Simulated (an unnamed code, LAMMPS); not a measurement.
# Squeezing and shearing amorphous TiO2 (84 atoms), part 2 of 4

How stiff is amorphous TiO2 (84 atoms), and how do its levels respond to strain?

unnamed code; Kohn-Sham DFT, PBE, PAW (set soft_1), plane waves.

The cell: 28 Ti and 56 O. The quench rate of 10 K/ps is many orders above laboratory rates. The network of bonds at the start is that of the classical potential that made the cell. Only the Γ point is sampled.

So far. Step 2 (Single point at the start): The r.m.s. force at the start is 1.0 eV/Å. Step 3 (Cell and atoms relaxed): The relaxation converged after 22 steps, with a largest force component of 0.032 eV/Å.

### 4. Single point at the relaxed geometry

One more single point at the end of the walk gives the fuller output and checks the residual forces.

input.yaml reads:

```yaml
crystal:
  lattice:
    - [10.29854, -0.08506, -0.33003]
    - [-0.08506, 11.03879, 0.26138]
    - [-0.33003, 0.26138, 10.06388]
  atoms:
    - { symbol: Ti, position: [0.19099, 0.13143, 0.17146] }
    - { symbol: Ti, position: [0.95299, 0.19062, 0.41373] }
    - { symbol: Ti, position: [0.90529, 0.98238, 0.68266] }
    - { symbol: Ti, position: [0.53036, 0.5649, 0.04851] }
    - { symbol: Ti, position: [0.66549, 0.30314, 0.46614] }
    - { symbol: Ti, position: [0.83833, 0.77084, 0.9688] }
    [... 72 atom lines left out ...]
    - { symbol: O, position: [0.90694, 0.63195, 0.06839] }
    - { symbol: O, position: [0.64609, 0.61587, 0.17765] }
    - { symbol: O, position: [0.75201, 0.6224, 0.57501] }
    - { symbol: O, position: [0.47574, 0.2773, 0.35776] }
    - { symbol: O, position: [0.80427, 0.69798, 0.80684] }
    - { symbol: O, position: [0.00229, 0.34594, 0.45192] }
kpoints:
  mp_grid: { grid: [1, 1, 1] }
hamiltonian:
  xc: pbe
  pseudopotentials: { kind: paw, paw: { folder: soft_1 } }
scf:
  occupations: { method: fixed }
output:
  forces: true
  stress: true
  populations: true
  dos:
    method: { smearing: { sigma: 0.15 } }
    de: 0.1
    projected: { site_lists: { O: [O], Ti: [Ti] } }
  eigenvalues: true
  write_density: true
  write_potential: true
  volumetric_format: npy
  elf: true
```

The run is started by

```console
dft run input.yaml --threads 4 --pin off --max-ram 8192MiB --backend cpu --events-out ev --progress --plain --runs-dir out
```

Numbers of over 12 decimals in the logs are rounded to 6 here.

Log:

```text
[...]
Crystal: 84 atoms, lattice volume = 1142.132 Å³
Basis set: ecut = 420 eV, 22335 PW (Γ), exchange–correlation on 144×150×144 points (8 copies of the dense FFT grid, shifted against one another)
Bands: 420, of which v1, the nominal top of the filled ones, is band 336 counted from 1 (335 counted from 0)
Symmetry: 1 space group operations
[...]
k-points: 1
[...]
SCF iter   1: F=—  HF=-101886.903726 eV  |F-HF|=—  |Δ(HF+E_count)|=         —  Δρ=5.72e-2  dr2=4.66e1  ethr=3.10e-3  ⟨swp⟩=3.0  Hψ=1220  notcnv=0  defer=71
[...]
SCF iter  17: F=-101876.777760 eV  HF=-101876.777760 eV  |F-HF|=5.28e-9  |Δ(HF+E_count)|=   8.35e-8  Δρ=1.92e-6  dr2=5.14e-8  ethr=1.49e-11  ⟨swp⟩=15.0  Hψ=2885  notcnv=0
SCF 1 converged in 17 iterations: F = -101876.777760 eV  dr2 = 5.14e-8
[...]
SCF converged after 17 iterations
Free energy (F): -101876.777760 eV
[...]
Internal energy: -101876.777760 eV  (E = F + TS)
E sigma→0 (E₀):  -101876.777760 eV
Fermi energy:    4.944244 eV
[...]
--- Forces (eV/Å), atoms counted from 1 ---
  atom   1  Ti     0.01854077    -0.00708280    -0.00258550
  atom   2  Ti    -0.00115437     0.00223576    -0.00334565
  atom   3  Ti    -0.01104550     0.00315248     0.00935133
  atom   4  Ti    -0.00749233     0.00293233    -0.00275088
  atom   5  Ti    -0.00980664     0.00995831    -0.01363937
  atom   6  Ti    -0.00811274    -0.00350837    -0.01279527
  atom   7  Ti     0.00639445     0.00539675     0.01210053
  atom   8  Ti     0.01015410     0.00951969    -0.02198535
  atom   9  Ti     0.01566543    -0.00159991     0.00015993
  atom  10  Ti    -0.00337201    -0.00752984     0.00223008
  atom  11  Ti     0.01586124     0.00821540     0.01184662
  atom  12  Ti    -0.01727706    -0.01914068     0.00420333
  atom  13  Ti     0.00333062     0.00799622    -0.01444340
  atom  14  Ti     0.01440177     0.01319623     0.00100094
[...]
atom  83  O     -0.00095356     0.00912787    -0.00108188
  atom  84  O     -0.00173290    -0.00630683    -0.00100685
  max |Σ_I F_I| component: 7.01e-5 eV/Å
--- Stress (GPa, compression-positive) ---
       -0.009747      -0.003638      -0.006346
       -0.003638       0.031986       0.007480
       -0.006346       0.007480      -0.002967
  P = ⅓ Tr σ = 0.0064 GPa (0.064 kbar)
--- Band table (eV) ---
[...]
--- Löwdin populations: 84 sites ---
  site symbol       q [e]
     0     Ti     10.5940
     1     Ti     10.6095
     2     Ti     10.6047
[...]
83      O      6.6066
  spilling = 0.003200 (of n_electrons = 672.000000)
```

The job ended after 32 s (4 threads of Arm Neoverse V1, shared host; peak memory 1.6 GiB).

Read from the output:

```
free energy                                      : -101876.7778 eV
free energy per atom                             : -1212.8188 eV/atom
SCF cycles                                       : 17
pressure                                         : 0.006424 GPa
r.m.s. force component                           : 0.00813 eV/Å
longest force                                    : 0.04078 eV/Å
Fermi energy                                     : 4.944 eV
gap (highest filled to lowest empty level) : 2.884 eV
spilling of the projection                       : 0.0032
```

Löwdin charges by element and coordination (they lack the spilled electrons, 0.026 e an atom on average):

| element | coordination | atoms | mean charge (e) | spread | least | most |
| --- | --- | --- | --- | --- | --- | --- |
| O | all | 56 | -0.652 | 0.042 | -0.743 | -0.585 |
| O | 2 | 30 | -0.619 | 0.021 | -0.669 | -0.585 |
| O | 3 | 25 | -0.688 | 0.023 | -0.725 | -0.637 |
| O | 4 | 1 | -0.743 | 0 | -0.743 | -0.743 |
| Ti | all | 28 | 1.38 | 0.0156 | 1.35 | 1.41 |
| Ti | 4 | 6 | 1.37 | 0.0176 | 1.35 | 1.40 |
| Ti | 5 | 17 | 1.38 | 0.0139 | 1.36 | 1.41 |
| Ti | 6 | 5 | 1.39 | 0.011 | 1.37 | 1.40 |

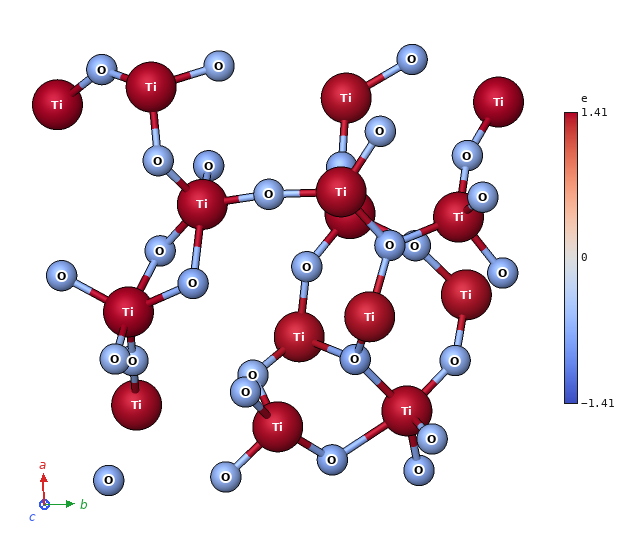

Atoms coloured by Löwdin charge. Drawn is a slice 5 Å thick, seen along the normal of the ab plane. Bonds to atoms that aren't drawn are left out.

Density of states as counts of states in windows of 1 eV (from the Fermi level), total and the larger projections:

| from (eV) | to (eV) | total | O p | Ti d |
| --- | --- | --- | --- | --- |
| -14 | -5 | 0.0 | 0.0 | 0.0 |
| -5 | -4 | 15.6 | 11.3 | 3.4 |
| -4 | -3 | 96.0 | 68.2 | 24.3 |
| -3 | -2 | 78.7 | 61.1 | 15.0 |
| -2 | -1 | 77.2 | 65.6 | 9.7 |
| -1 | 0 | 66.0 | 60.4 | 4.4 |
| 0 | 1 | 2.6 | 2.4 | 0.1 |
| 1 | 2 | 0.0 | 0.0 | 0.0 |
| 2 | 3 | 8.1 | 0.5 | 7.3 |
| 3 | 4 | 74.1 | 7.7 | 63.4 |

With fixed occupations the program's Fermi level is the highest filled level; weight inside the gap is the broadening of levels at its edges.

Between -26 and -14 eV lie 112 more states.

The stored curve holds about 448 of the 672 electrons; the rest, give or take the few that broadening carries across the Fermi level, lie in deeper levels below its range.

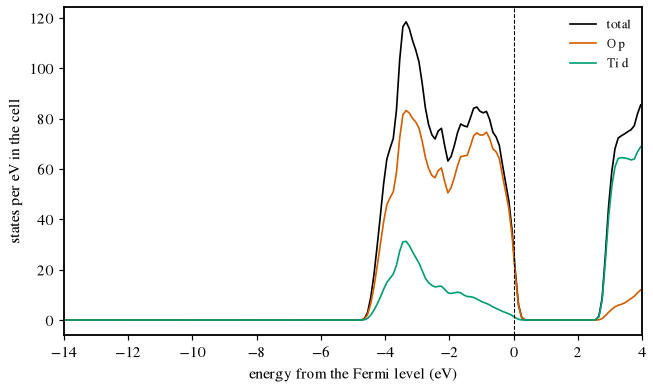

Total and projected density of states, with the broadening of the input.

The levels nearest the highest filled one (over half full), pooled over k-points and spins:

| level less the highest filled one (eV) | occupation |
| --- | --- |
| -0.194 | 2 |
| -0.185 | 2 |
| -0.151 | 2 |
| -0.0601 | 2 |
| -0.0327 | 2 |
| 0 | 2 |
| 2.88 | 0 |
| 2.92 | 0 |
| 2.94 | 0 |
| 2.99 | 0 |
| 3.04 | 0 |
| 3.06 | 0 |

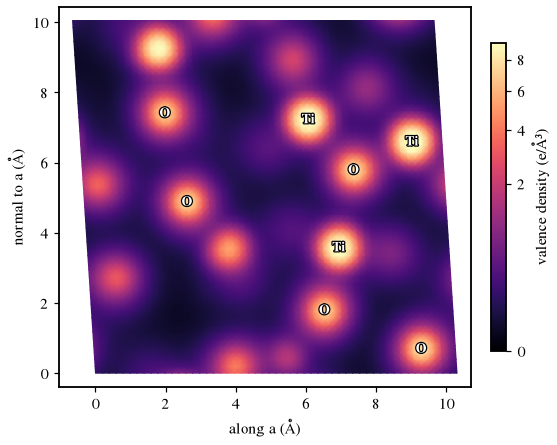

Valence density in the ac plane at fractional y = 0.632, with atoms of Ti and O within 0.2 Å of it. It is the smooth field of the valence electrons, not physical close to the nuclei. The colour scale is stretched toward low values.

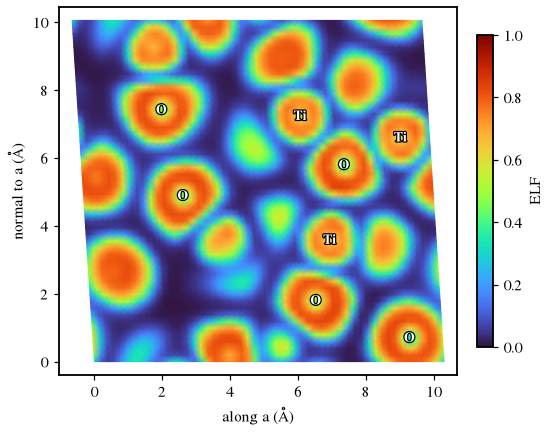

ELF in the ac plane at fractional y = 0.632, with atoms of Ti and O within 0.2 Å of it. It is the smooth field of the valence electrons, not physical close to the nuclei.

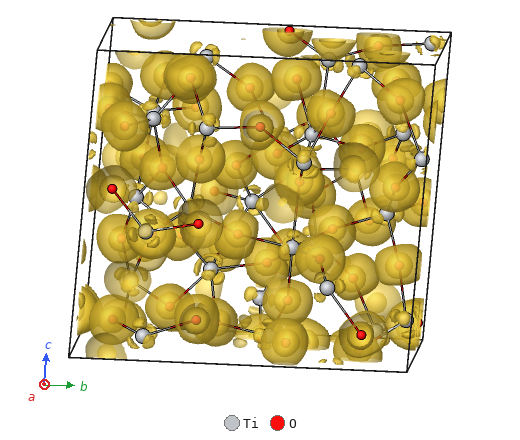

Surface of ELF = 0.77. Bonds to atoms that aren't drawn are left out.

Filled and empty levels are parted by 2.88 eV (at Γ alone); a semilocal functional tends to put such gaps too low. In a disordered cell it changes from sample to sample, and tail or defect levels can set it. Mean Löwdin charges: O -0.65, Ti +1.38 e (they miss 0.32 % of the electrons, so they add up to more than the cell's charge). The largest share in the top eV of filled states is O p (92 % of the projected weight), and in the lowest eV of empty states Ti d (88 % of the projected weight).

### 5. Volume -3 %

The relaxed cell is scaled evenly and the atoms are relaxed again; the stress at the end gives one point of P(V).

input.yaml, the sections that differ from step 4:

```yaml
crystal:
  lattice:
    - [10.19451, -0.0842, -0.3267]
    - [-0.0842, 10.92728, 0.25874]
    - [-0.3267, 0.25874, 9.96222]
  atoms:
    [... the 84 atom lines of step 4 ...]
output:
  forces: true
  eigenvalues: true
  stress: true
relax:
  f_tol: 0.05
  max_steps: 70
# kpoints, hamiltonian, scf: as in step 4
```

Log:

```text
Warning: output.stress: scf.convergence.dr2_threshold = 1e-7 eV (the SCF's general default) is looser than the 8.4e-9 eV advised for a printed stress (1e-10 eV for each atom of the cell: 84). What an SCF threshold leaves in a stress goes as its square root, and in the free energy as the threshold itself, and one threshold admits the most on a small cell: [...]
[...]
Crystal: 84 atoms, lattice volume = 1107.869 Å³
Basis set: ecut = 420 eV, 21615 PW (Γ), exchange–correlation on 144×150×144 points (8 copies of the dense FFT grid, shifted against one another)
Bands: 420, of which v1, the nominal top of the filled ones, is band 336 counted from 1 (335 counted from 0)
Symmetry: 1 space group operations
[...]
k-points: 1
[...]
SCF iter   1: F=—  HF=-101887.962733 eV  |F-HF|=—  |Δ(HF+E_count)|=         —  Δρ=6.09e-2  dr2=5.04e1  ethr=3.10e-3  ⟨swp⟩=3.0  Hψ=1211  notcnv=0  defer=76
[...]
SCF iter  11: F=—  HF=-101876.202983 eV  |F-HF|=—  |Δ(HF+E_count)|=   2.18e-4  Δρ=9.00e-5  dr2=1.17e-4  ethr=4.54e-8  ⟨swp⟩=2.0  Hψ=537  notcnv=0  defer=82
SCF iter  12: F=-101876.203007 eV  HF=-101876.203006 eV  |F-HF|=9.52e-7  |Δ(HF+E_count)|=   2.32e-5  Δρ=4.05e-5  dr2=2.47e-5  ethr=9.30e-9  ⟨swp⟩=11.0  Hψ=2051  notcnv=0
SCF 1 converged in 12 iterations: F = -101876.203007 eV  dr2 = 2.47e-5
[...]
relax step   1: F+E_penalty+E_count = -101876.20300687 eV  Δ(F+E_penalty+E_count) = +0.000e0 eV  max|allowed force component| = 4.926e-1 eV/Å  Δτ_max = 0.0000 Å  (12 SCF iters, dr2 threshold 6.25e-5 eV, accepted)
[...]
relax step   2: F+E_penalty+E_count = -101876.42492599 eV  Δ(F+E_penalty+E_count) = -2.219e-1 eV  max|allowed force component| = 2.288e-1 eV/Å  Δτ_max = 0.0485 Å  (7 SCF iters, dr2 threshold 1.52e-5 eV, accepted)
[...]
relax step   3: F+E_penalty+E_count = -101876.50810040 eV  Δ(F+E_penalty+E_count) = -8.317e-2 eV  max|allowed force component| = 8.213e-2 eV/Å  Δτ_max = 0.0441 Å  (8 SCF iters, dr2 threshold 3.27e-6 eV, accepted)
relax step   4: F+E_penalty+E_count = -101876.51761401 eV  Δ(F+E_penalty+E_count) = -9.514e-3 eV  max|allowed force component| = 1.957e-1 eV/Å  Δτ_max = 0.0614 Å  (11 SCF iters, accepted)
relax step   5: F+E_penalty+E_count = -101876.52174499 eV  Δ(F+E_penalty+E_count) = -4.131e-3 eV  max|allowed force component| = 8.786e-2 eV/Å  Δτ_max = 0.0573 Å  (8 SCF iters, dr2 threshold 4.94e-6 eV, accepted)
relax step   6: F+E_penalty+E_count = -101876.52471191 eV  Δ(F+E_penalty+E_count) = -2.967e-3 eV  max|allowed force component| = 5.147e-2 eV/Å  Δτ_max = 0.0485 Å  (11 SCF iters, accepted)
[...]
relax step   7: F+E_penalty+E_count = -101876.52660147 eV  Δ(F+E_penalty+E_count) = -1.890e-3 eV  max|allowed force component| = 3.356e-2 eV/Å  Δτ_max = 0.0359 Å  (10 SCF iters, accepted)
SCF converged after 10 iterations
Free energy (F): -101876.526601 eV
[...]
Internal energy: -101876.526601 eV  (E = F + TS)
E sigma→0 (E₀):  -101876.526601 eV
Fermi energy:    5.305865 eV
[...]
Σ components = -101876.526601   (vs F -101876.526601, Δ=0.00e0)
--- Forces (eV/Å), atoms counted from 1 ---
  atom   1  Ti    -0.00153429    -0.01188065    -0.00468430
  atom   2  Ti    -0.02141937    -0.00872888    -0.00709913
  atom   3  Ti    -0.00410448     0.00093838    -0.00700381
  atom   4  Ti     0.00216013    -0.00545407    -0.01709284
[...]
atom  84  O     -0.01884946    -0.02617760     0.02043660
  max |Σ_I F_I| component: 5.11e-5 eV/Å
--- Stress (GPa, compression-positive) ---
        2.308607       0.180486      -0.149761
        0.180486       2.093458      -0.160905
       -0.149761      -0.160905       2.543421
  P = ⅓ Tr σ = 2.3152 GPa (23.152 kbar)
--- Band table (eV) ---
[...]
--- Relaxed structure (7 steps of the walk, 7 accepted, 0 SCFs on fresh bases) ---
  F+E_penalty+E_count = -101876.52660147 eV   max|allowed force component| = 3.356e-2 eV/Å
  atoms:
    - { symbol: Ti, position: [0.188576, 0.132039, 0.169644] }
    - { symbol: Ti, position: [0.952964, 0.189071, 0.414838] }
    - { symbol: Ti, position: [0.909380, 0.980218, 0.682689] }
    - { symbol: Ti, position: [0.530527, 0.563923, 0.050716] }
[...]
- { symbol: O, position: [-0.00209403, 0.346880, 0.452860] }
```

The job ended after 2.1 min (4 threads; peak memory 1.6 GiB; 8.1 min of CPU time).

The program notes that the SCF threshold is loose for the stress.

The relaxation converged after 7 steps, 0.324 eV below its start, with a largest force component of 0.034 eV/Å.

Volume -3 %: the energy stands 0.251 eV above that of the reference, at a pressure of 2.32 GPa.

### 6. Volume +3 %

The relaxed cell is scaled to another volume.

Input and log are left out; they have the form of those shown for this kind of step.

Elapsed: 2.4 min, on 4 threads of Arm Neoverse V1, shared host; peak memory 1.6 GiB.

The relaxation converged after 7 steps, 0.296 eV below its start, with a largest force component of 0.040 eV/Å.

Volume +3 %: the energy stands 0.213 eV above that of the reference, at a pressure of -1.97 GPa.

### 7. Volume -6 %

The relaxed cell is scaled to another volume.

input.yaml, the sections that differ from step 5:

```yaml
crystal:
  lattice:
    - [10.08831, -0.08332, -0.32329]
    - [-0.08332, 10.81345, 0.25604]
    - [-0.32329, 0.25604, 9.85844]
  atoms:
    [... the 84 atom lines of step 4 ...]
# kpoints, hamiltonian, scf, output, relax: as in step 5
```

Log:

```text
[...]
Crystal: 84 atoms, lattice volume = 1073.605 Å³
Basis set: ecut = 420 eV, 20961 PW (Γ), exchange–correlation on 144×150×144 points (8 copies of the dense FFT grid, shifted against one another)
Bands: 420, of which v1, the nominal top of the filled ones, is band 336 counted from 1 (335 counted from 0)
Symmetry: 1 space group operations
[...]
k-points: 1
[...]
SCF iter   1: F=—  HF=-101887.947189 eV  |F-HF|=—  |Δ(HF+E_count)|=         —  Δρ=6.51e-2  dr2=5.47e1  ethr=3.10e-3  ⟨swp⟩=3.0  Hψ=1211  notcnv=0  defer=76
[...]
SCF iter  11: F=—  HF=-101874.375635 eV  |F-HF|=—  |Δ(HF+E_count)|=   1.93e-4  Δρ=8.21e-5  dr2=9.53e-5  ethr=4.02e-8  ⟨swp⟩=2.0  Hψ=537  notcnv=0  defer=82
SCF iter  12: F=-101874.375658 eV  HF=-101874.375658 eV  |F-HF|=3.46e-7  |Δ(HF+E_count)|=   2.31e-5  Δρ=3.86e-5  dr2=2.13e-5  ethr=9.30e-9  ⟨swp⟩=12.0  Hψ=1933  notcnv=0
SCF 1 converged in 12 iterations: F = -101874.375658 eV  dr2 = 2.13e-5
[...]
relax step   1: F+E_penalty+E_count = -101874.37565812 eV  Δ(F+E_penalty+E_count) = +0.000e0 eV  max|allowed force component| = 1.040e0 eV/Å  Δτ_max = 0.0000 Å  (12 SCF iters, dr2 threshold 6.25e-5 eV, accepted)
[...]
relax step   2: F+E_penalty+E_count = -101875.31277028 eV  Δ(F+E_penalty+E_count) = -9.371e-1 eV  max|allowed force component| = 4.759e-1 eV/Å  Δτ_max = 0.0945 Å  (7 SCF iters, dr2 threshold 6.75e-5 eV, accepted)
[...]
relax step   3: F+E_penalty+E_count = -101875.68604229 eV  Δ(F+E_penalty+E_count) = -3.733e-1 eV  max|allowed force component| = 1.637e-1 eV/Å  Δτ_max = 0.0993 Å  (8 SCF iters, dr2 threshold 1.42e-5 eV, accepted)
relax step   4: F+E_penalty+E_count = -101875.72861050 eV  Δ(F+E_penalty+E_count) = -4.257e-2 eV  max|allowed force component| = 3.216e-1 eV/Å  Δτ_max = 0.2000 Å  (10 SCF iters, dr2 threshold 3.17e-6 eV, accepted)
relax step   5: F+E_penalty+E_count = -101875.76322035 eV  Δ(F+E_penalty+E_count) = -3.461e-2 eV  max|allowed force component| = 3.207e-1 eV/Å  Δτ_max = 0.1625 Å  (9 SCF iters, dr2 threshold 1.22e-5 eV, accepted)
relax step   6: F+E_penalty+E_count = -101875.78916268 eV  Δ(F+E_penalty+E_count) = -2.594e-2 eV  max|allowed force component| = 1.340e-1 eV/Å  Δτ_max = 0.0688 Å  (7 SCF iters, dr2 threshold 1.00e-4 eV, accepted)
relax step   7: F+E_penalty+E_count = -101875.67235127 eV  Δ(F+E_penalty+E_count) = +1.168e-1 eV  max|allowed force component| = 2.666e-1 eV/Å  Δτ_max = 0.2000 Å  (10 SCF iters, dr2 threshold 3.13e-6 eV, rejected (line search))
relax step   8: F+E_penalty+E_count = -101875.79553295 eV  Δ(F+E_penalty+E_count) = -6.370e-3 eV  max|allowed force component| = 1.163e-1 eV/Å  Δτ_max = 0.0668 Å  (12 SCF iters, accepted)
[...]
relax step   9: F+E_penalty+E_count = -101875.80082158 eV  Δ(F+E_penalty+E_count) = -5.289e-3 eV  max|allowed force component| = 3.541e-2 eV/Å  Δτ_max = 0.0627 Å  (10 SCF iters, accepted)
SCF converged after 10 iterations
Free energy (F): -101875.800822 eV
[...]
Internal energy: -101875.800822 eV  (E = F + TS)
E sigma→0 (E₀):  -101875.800822 eV
Fermi energy:    5.703841 eV
[...]
Σ components = -101875.800822   (vs F -101875.800822, Δ=0.00e0)
--- Forces (eV/Å), atoms counted from 1 ---
  atom   1  Ti     0.01951278     0.02354505     0.00332413
  atom   2  Ti    -0.00035036     0.01312761    -0.02083015
  atom   3  Ti    -0.01772801     0.02721721     0.01366715
  atom   4  Ti    -0.02826352     0.00453850    -0.00402056
[...]
atom  84  O      0.00347066    -0.01224648    -0.00805645
  max |Σ_I F_I| component: 1.49e-4 eV/Å
--- Stress (GPa, compression-positive) ---
        4.417852       0.538001      -0.416640
        0.538001       4.168582      -0.239308
       -0.416640      -0.239308       5.071183
  P = ⅓ Tr σ = 4.5525 GPa (45.525 kbar)
--- Band table (eV) ---
[...]
--- Relaxed structure (9 steps of the walk, 8 accepted, 0 SCFs on fresh bases) ---
  F+E_penalty+E_count = -101875.80082158 eV   max|allowed force component| = 3.541e-2 eV/Å
  atoms:
    - { symbol: Ti, position: [0.182237, 0.133522, 0.167254] }
    - { symbol: Ti, position: [0.948960, 0.185368, 0.417019] }
    - { symbol: Ti, position: [0.911271, 0.976630, 0.683904] }
    - { symbol: Ti, position: [0.529835, 0.562810, 0.054036] }
[...]
- { symbol: O, position: [-0.00743339, 0.344176, 0.459852] }
```

The job ended after 2.7 min (4 threads; peak memory 1.6 GiB).

The relaxation converged after 9 steps, 1.43 eV below its start, with a largest force component of 0.035 eV/Å.

Volume -6 %: the energy stands 0.977 eV above that of the reference, at a pressure of 4.55 GPa.

(Continued in part 3 of 4.)

[Logs are printed without paths, hosts, clocks, repeated set-up lines and the standing remarks that a program may print on its own settings, such as how far it seeks lower states.]

[Hosts, paths, dates, database ids (printed as entryN), source tags and the programs' standing remarks are cut or masked in the printed files.]
